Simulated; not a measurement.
## A series of single points on Hf₂NO₂

System: Hf₂NO₂ (slab, 5 atoms in the cell).
Method: DFT PBE+D3(BJ), scalar-relativistic, plane waves, PAW, PAW set soft_1, no spin polarisation.

The 7 runs differ only in the geometry, by a shift of atoms along one path in a fixed cell. The shift s is measured from run 4: O5 moves along the Cartesian direction (0.00, 0.00, −1.00), and Hf1, Hf2 and O4 with it in fixed proportion.

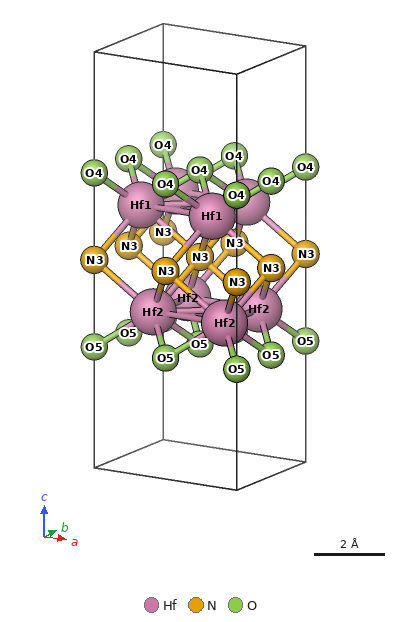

Figure 1. The structure of run 4 (ball-and-stick view of the 2 × 2 repeat of the cell, with the vacuum cut short, seen slightly off an axis; atoms are numbered from 1 in the order of the input). An atom can appear more than once, as a periodic image.

**Input of run 4**
```yaml
crystal:
  lattice:
    - [3.088, 0.0, 0.0]
    - [-1.544, 2.6742864469, 0.0]
    - [0.0, 0.0, 34.0]
  atoms:
    - { symbol: Hf, position: [0.3333333333, 0.6666666667, 0.5418264164] }
    - { symbol: Hf, position: [0.6666666667, 0.3333333333, 0.4581735836] }
    - { symbol: "N", position: [0.0, 0.0, 0.5] }
    - { symbol: O, position: [0.0, 0.0, 0.5740147059] }
    - { symbol: O, position: [0.0, 0.0, 0.4259852941] }
  periodic: [true, true, false]
basis:
  ecutwfc: 420
kpoints:
  mp_grid: { grid: [15, 15, 1] }
hamiltonian:
  xc: pbe
  pseudopotentials: { kind: paw, paw: { folder: soft_1 } }
  dispersion: d3bj
scf:
  occupations: { method: gaussian, width: 0.1 }
output:
  forces: true
  stress: true
  eigenvalues: true
```

Command:
```bash
dft run input.yaml --threads 1 --pin off --max-ram 3072MiB --backend cpu --events-out ev --progress --plain --runs-dir out
```

Lattice vectors (Å) and fractional positions of run 4:
```
   3.088000    0.000000    0.000000
  -1.544000    2.674286    0.000000
   0.000000    0.000000   34.000000
Hf  0.333333  0.666667  0.541826
Hf  0.666667  0.333333  0.458174
N   0.000000  0.000000  0.500000
O   0.000000  0.000000  0.574015
O   0.000000  0.000000  0.425985
```

Run 6 differs from it as follows:
```diff
-    - { symbol: Hf, position: [0.3333333333, 0.6666666667, 0.5418264164] }
-    - { symbol: Hf, position: [0.6666666667, 0.3333333333, 0.4581735836] }
+    - { symbol: Hf, position: [0.3333333333, 0.6666666667, 0.5432724319] }
+    - { symbol: Hf, position: [0.6666666667, 0.3333333333, 0.4567275681] }
-    - { symbol: O, position: [0.0, 0.0, 0.5740147059] }
-    - { symbol: O, position: [0.0, 0.0, 0.4259852941] }
+    - { symbol: O, position: [0.0, 0.0, 0.5765735294] }
+    - { symbol: O, position: [0.0, 0.0, 0.4234264706] }
```

**Results, with one run withheld**

| run | shift s of O5 (Å) | free energy per atom, from the lowest run given (meV) | force along the path (eV/Å) |
| --- | --- | --- | --- |
| 1 | −0.1310 | 55.79 | 4.062 |
| 2 | −0.0875 | 26.33 | 2.729 |
| 3 | −0.0440 | 8.02 | 1.496 |
| 4 | 0.0000 | 0.00 | 0.341 |
| 5 | 0.0435 | 1.70 | −0.718 |
| 6 | 0.0870 | ? | ? |
| 7 | 0.1305 | 31.07 | −2.611 |

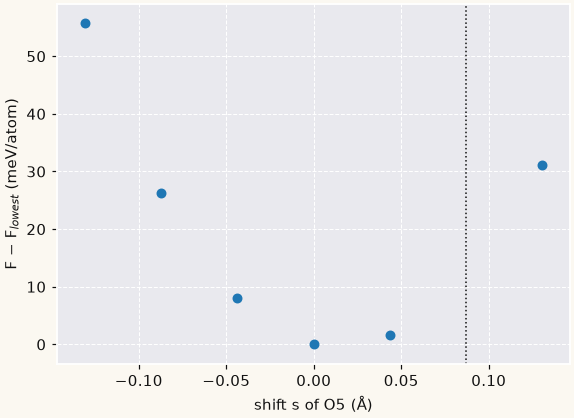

Figure 2. Free energy per atom of the runs given; the dotted line marks run 6.

Fit the runs given and predict run 6.

A cubic polynomial in the coordinate, fitted to the 6 runs given, misses them by at most 0.02 meV per atom. With x = s + 0.0148, it reads F = 1.5478 − 143.93 x + 2605.1 x² − 1488.3 x³ (meV per atom). At run 6 it gives 12.32 meV per atom, and the run itself gives 12.26. The slope of the fit gives a force −dF/ds of −1.701 eV/Å along the path (summed over the atoms that move), and the printed forces give −1.700 eV/Å. The fit has its minimum at s = 0.0135 Å.

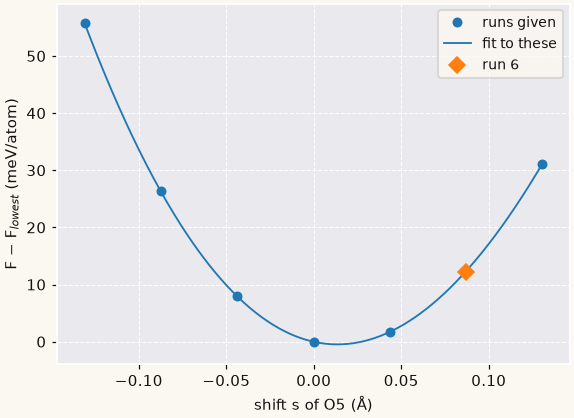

Figure 3. The fit and the withheld run.

**Output, shortened to warnings, some set-up lines, iterations and results (run 6)**
```
Basis set: ecut = 420 eV, 5453 PW (Γ), exchange–correlation on 48×48×480 points (8 copies of the dense FFT grid, shifted against one another)
Symmetry: 12 space group operations
k-points: 27 of 225
Initial density: superposition of atomic densities (neutral atoms: chi_scale 0, normalization atom)
[...]
SCF iter   1: F=—  HF=-32976.293715 eV  |F-HF|=—  |Δ(HF+E_count)|=         —  Δρ=8.05e-2  dr2=2.16e1  ethr=3.10e-3  ⟨swp⟩=10.4  Hψ=6532  notcnv=0  defer=13
SCF iter   2: F=—  HF=-32974.249469 eV  |F-HF|=—  |Δ(HF+E_count)|=    2.04e0  Δρ=8.15e-2  dr2=1.71e1  ethr=3.10e-3  ⟨swp⟩=6.2  Hψ=3845  notcnv=0  defer=65
SCF iter   3: F=—  HF=-32970.771627 eV  |F-HF|=—  |Δ(HF+E_count)|=    3.48e0  Δρ=1.08e-2  dr2=5.34e-1  ethr=3.10e-3  ⟨swp⟩=4.7  Hψ=3402  notcnv=0  defer=70
SCF iter   4: F=—  HF=-32970.739615 eV  |F-HF|=—  |Δ(HF+E_count)|=   3.20e-2  Δρ=4.14e-3  dr2=3.79e-2  ethr=7.74e-4  ⟨swp⟩=3.4  Hψ=2668  notcnv=0  defer=68
SCF iter   5: F=—  HF=-32970.688476 eV  |F-HF|=—  |Δ(HF+E_count)|=   5.11e-2  Δρ=2.31e-3  dr2=8.99e-3  ethr=5.49e-5  ⟨swp⟩=3.9  Hψ=3182  notcnv=0  defer=68
SCF iter   6: F=—  HF=-32970.688065 eV  |F-HF|=—  |Δ(HF+E_count)|=   4.11e-4  Δρ=7.36e-4  dr2=1.31e-3  ethr=1.30e-5  ⟨swp⟩=3.0  Hψ=2497  notcnv=0  defer=68
SCF iter   7: F=—  HF=-32970.688636 eV  |F-HF|=—  |Δ(HF+E_count)|=   5.71e-4  Δρ=2.70e-4  dr2=1.79e-4  ethr=1.90e-6  ⟨swp⟩=3.0  Hψ=2013  notcnv=0  defer=68
SCF iter   8: F=—  HF=-32970.688688 eV  |F-HF|=—  |Δ(HF+E_count)|=   5.17e-5  Δρ=8.46e-5  dr2=1.20e-5  ethr=2.60e-7  ⟨swp⟩=3.4  Hψ=2691  notcnv=0  defer=68
SCF iter   9: F=—  HF=-32970.688809 eV  |F-HF|=—  |Δ(HF+E_count)|=   1.20e-4  Δρ=3.96e-5  dr2=2.93e-6  ethr=1.74e-8  ⟨swp⟩=3.6  Hψ=2768  notcnv=0  defer=68
SCF iter  10: F=—  HF=-32970.688808 eV  |F-HF|=—  |Δ(HF+E_count)|=   4.51e-7  Δρ=8.22e-6  dr2=1.12e-7  ethr=4.24e-9  ⟨swp⟩=3.1  Hψ=2505  notcnv=0  defer=68
SCF iter  11: F=-32970.688809 eV  HF=-32970.688808 eV  |F-HF|=1.99e-7  |Δ(HF+E_count)|=   4.00e-7  Δρ=3.25e-6  dr2=1.73e-8  ethr=1.45e-10  ⟨swp⟩=22.9  Hψ=8760  notcnv=0
SCF 1 converged in 11 iterations: F = -32970.688809 eV  dr2 = 1.73e-8
SCF converged after 11 iterations
Free energy (F): -32970.688809 eV
Harris-Foulkes:  -32970.688808 eV  (|F-HF|=1.99e-7)
Internal energy: -32970.676138 eV  (E = F + TS)
E sigma→0 (E₀):  -32970.682473 eV
Entropy (-TS):   -0.012671 eV (-2.534 meV/atom)
Fermi energy:    -6.323126 eV
--- Per-component energies (eV) ---
  E_band       = -1573.800882
  E_kinetic    = 1280.267613
  E_local      = -352777.458638  (includes V_loc(G=0)·N_el)
  E_nonlocal   = 263.254940
  E_hartree    = 175329.639439
  E_xc         = -736.365322
  E_vxc        = -768.724836  (∫ρ·V_xc dr)
  E_paw        = -15850.799993  (= ΣΔE_a)
  E_vpaw       = -230.409307  (= ΣTr[D̂ρ^β])
  E_aug_tail   = 0.002456  (compensation charges beyond the density's cutoff)
  E_ewald      = 159521.780061
  E_disp       = -0.996695  (pairwise vdW)
  E_smearing   = -0.012671  (= −TS)
  E_closure    = 0.000000  (closes the sum)
  Σ components = -32970.688809   (vs F -32970.688809, Δ=0.00e0)
--- Forces (eV/Å), atoms counted from 1 ---
  atom   1  Hf     0.00000000     0.00000000    -0.40901992
  atom   2  Hf    -0.00000000    -0.00000000     0.40901992
  atom   3  N     -0.00000000     0.00000000     0.00000000
  atom   4  O     -0.00000000     0.00000000    -0.61868581
  atom   5  O      0.00000000    -0.00000000     0.61868581
  max |Σ_I F_I| component: 2.78e-17 eV/Å
--- 2D stress c σ (N/m, compression-positive) ---
        4.225654       0.000000       0.000000
        0.000000       4.225654       0.000000
        0.000000       0.000000       0.000000
  P = ½ c Tr σ = 4.2257 N/m
```

Notes: Spin–orbit coupling is left out, which matters for Hf. The cell holds an odd number of electrons but the run has no spin polarisation, so a band is left half filled.

Timing: 7 timed runs behind this (PBE+D3(BJ) single point; inputs of 5 atoms) took 20 to 23 s of wall time each (median 21 s), on one thread of Intel Xeon Platinum 8488C (Sapphire Rapids). The hosts were shared, and the program was a development build.
